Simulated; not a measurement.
# Neighbours in PdTe, shell by shell

PdTe (space group Pm3̄m, No. 221), with a = 3.392 Å. This is the relaxed structure, by PBEsol.

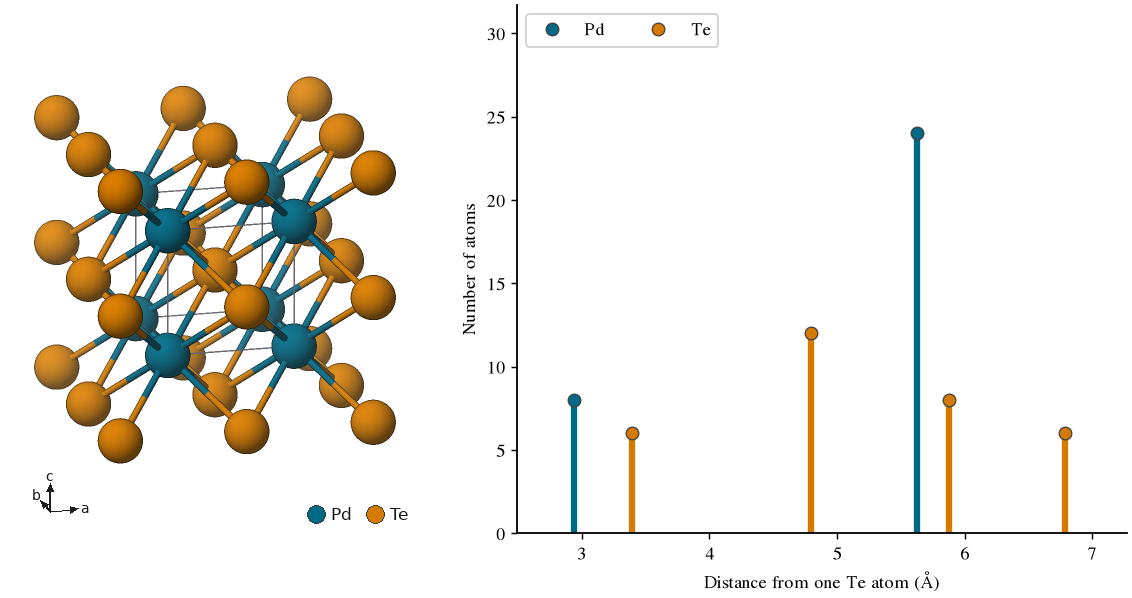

Counting outward from one Te, the atoms come in shells: 8 Pd at 2.94 Å, 6 Te at 3.39 Å, 12 Te at 4.80 Å and 24 Pd at 5.63 Å. These are the distances at which a pair distribution function of the crystal peaks. The nearest other Te atoms lie 3.39 Å away, 1.15 times as far as the first shell.

```
distance (Å)  element  atoms
       2.938       Pd      8
       3.392       Te      6
       4.797       Te     12
       5.625       Pd     24
       5.876       Te      8
       6.785       Te      6
```

The structure was constructed for the calculation and doesn't come from an experiment.

Run time: 12 s on 2 threads of Arm Neoverse N1, shared host (cell relaxation, PBEsol, TePd, 2 atoms, k-mesh 12×12×12, cutoff 420 eV).
